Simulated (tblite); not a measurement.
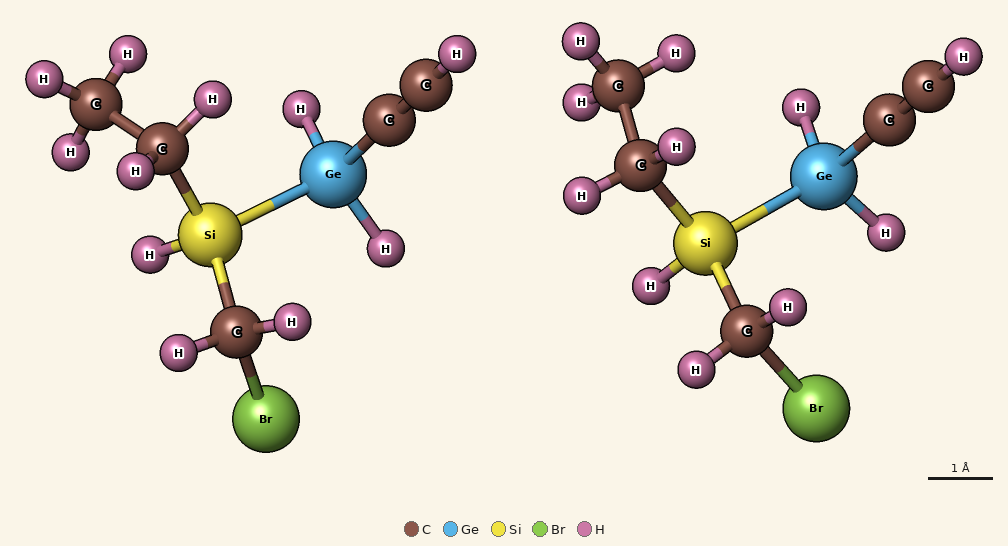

Two geometries of C$_{5}$H$_{11}$BrGeSi, drawn at one scale. One is the start of a relaxation, the other its converged end. Style: ball-and-stick. Shown face on.

The calculation used GFN2-xTB geometry optimisation, gas phase in tblite 0.8.0. 

Question: Which one is relaxed?

Answer: The right one is the relaxed one. The largest moves after the best rigid fit, 1.17 Å, are those of H atoms. Largest moves by element: H 1.17 Å, Br 0.83 Å, C 0.48 Å, Ge 0.23 Å, Si 0.20 Å. Among the contacts that change: C–Si 1.845 → 1.903 Å, C–Si 1.856 → 1.912 Å, Ge–H 1.545 → 1.502 Å, C–H 1.124 → 1.088 Å. Among the angles between lasting bonds that change: Si–Ge–H 107.0° → 117.2°, H–Ge–H 114.5° → 104.9°, Si–Ge–H 106.0° → 114.4°. Among other motions, groups turn about C–Si by about 50°, C–C by about 30°. The energy falls by 15.6 kcal/mol in 146 geometry steps.

Run time: the GFN2-xTB geometry optimisation behind this (19 atoms in its input) took 1.6 s of wall time on one thread of Arm Neoverse V1, with a peak memory of 0.18 GiB. The host was shared with other jobs, which can slow a run.
